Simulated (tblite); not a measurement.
## Dissociation calculation, with input and output: C$_{3}$H$_{10}$FPSi

The run: dissociation calculation of C$_{3}$H$_{10}$FPSi. Method and program: IPEA1-xTB, U-SCC (tblite 0.8.0).

The geometry comes from this level: GFN2-xTB.

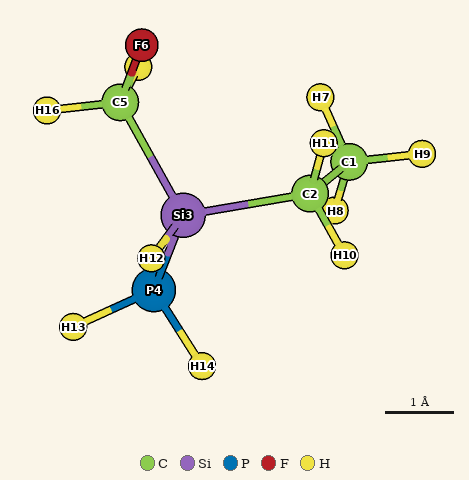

*The input geometry (ball-and-stick view, seen at a tilt; atoms are numbered from 1 in the order of the input).*

Bond lengths as drawn: C–C 1.53 Å, C–F 1.38 Å, C–H 1.09 Å, C–Si 1.91 to 1.92 Å, H–P 1.38 Å, H–Si 1.47 Å and P–Si 2.25 Å.

Input (xtb_job.py)
```python
# IPEA1-xTB bond snapping energies
import json
import numpy as np
from tblite.interface import Calculator

symbols = ["C", "C", "Si", "P", "C", "F", "H", "H", "H", "H", "H", "H", "H", "H", "H", "H"]
numbers = np.array([6, 6, 14, 15, 6, 9, 1, 1, 1, 1, 1, 1, 1, 1, 1, 1])
positions = np.array([  # bohr
    [0.665694, 0.561891, -3.648664],
    [1.554999, 1.798169, -1.198710],
    [0.376490, 0.054349, 1.734296],
    [0.852096, -4.121285, 1.090485],
    [-3.213857, 0.528689, 2.075203],
    [-3.790488, 3.067555, 2.171635],
    [-1.382750, 0.627710, -3.795307],
    [1.253418, -1.410529, -3.719302],
    [1.455505, 1.529733, -5.282862],
    [3.617087, 1.857865, -1.181249],
    [0.906180, 3.753204, -1.144191],
    [1.586406, 1.086536, 4.018918],
    [0.887302, -4.765228, 3.623550],
    [3.460844, -4.011548, 0.968315],
    [-4.266680, -0.251730, 0.477553],
    [-3.962227, -0.305323, 3.810330],
])

def run(atoms, charge, uhf):
    calc = Calculator("IPEA1-xTB", numbers[atoms], positions[atoms], charge=charge, uhf=uhf)
    calc.set("verbosity", 0)
    calc.add("spin-polarization", 1.0)
    return calc.singlepoint()

wfn = run(list(range(len(numbers))), 0, 0)
a, b = [0, 1, 2, 3, 4, 5, 6, 7, 8, 9, 10, 12, 13, 14, 15], [11]  # atoms on either side of the bond
channels = [[0, 1, 0, 1], [1, 0, -1, 0]]  # charge and unpaired electrons of a, then of b
print(f"whole molecule: E = {wfn.get('energy'):.8f} Eh")
print("fragment a:", " ".join(symbols[i] for i in a), "  fragment b:", " ".join(symbols[i] for i in b))
de = []
for qa, na, qb, nb in channels:
    ea, eb = run(a, qa, na).get("energy"), run(b, qb, nb).get("energy")
    de.append(float(ea + eb - wfn.get("energy")))
    print(f"a({qa:+d}, {na}) + b({qb:+d}, {nb}): E(a) = {ea:.6f}, E(b) = {eb:.6f} Eh, snapping energy {de[-1] * 627.5095:.3f} kcal/mol")
out = {k: np.asarray(wfn.get(k)).tolist() for k in ("energy", "gradient", "charges", "dipole", "orbital-energies", "orbital-occupations")}
out.update(symbols=symbols, positions=(positions * 0.529177210903).tolist(), snap=de)
json.dump(out, open("results.json", "w"))
```

Run as:
```bash
python xtb_job.py
```

Output
```
whole molecule: E = -22.73450033 Eh
fragment a: C C Si P C F H H H H H H H H H   fragment b: H
a(+0, 1) + b(+0, 1): E(a) = -22.089517, E(b) = -0.422487 Eh, snapping energy 139.619 kcal/mol
a(+1, 0) + b(-1, 0): E(a) = -21.677876, E(b) = -0.620929 Eh, snapping energy 273.403 kcal/mol
```

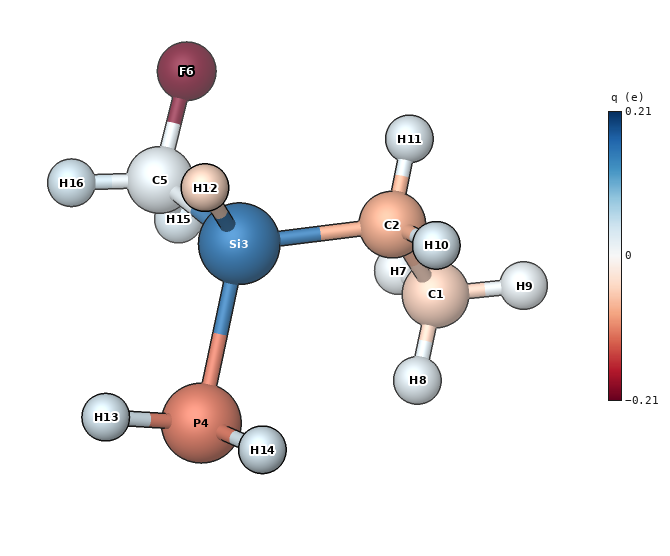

*Mulliken charges, as the colour of each atom (ball-and-stick view, seen at a tilt; atoms are numbered from 1 in the order of the input).*

By element: C −0.08 to +0.02, Si +0.15, P −0.11, F −0.20 and H −0.04 to +0.05 e.

Results in brief

| quantity | value |
| --- | --- |
| outcome | converged |
| total energy | −22.734500 hartree |
| basis functions | 58 |
| largest force | 1.300 eV/Å |
| HOMO | −11.19 eV |
| LUMO | −6.01 eV |
| dipole moment | 2.24 D |
| hardware | 1 thread of Intel Xeon @ 2.50GHz (Skylake/Cascade Lake), 189 GiB of memory available, shared host |
| wall time | 0.87 s |
| peak memory | 0.069 GiB |
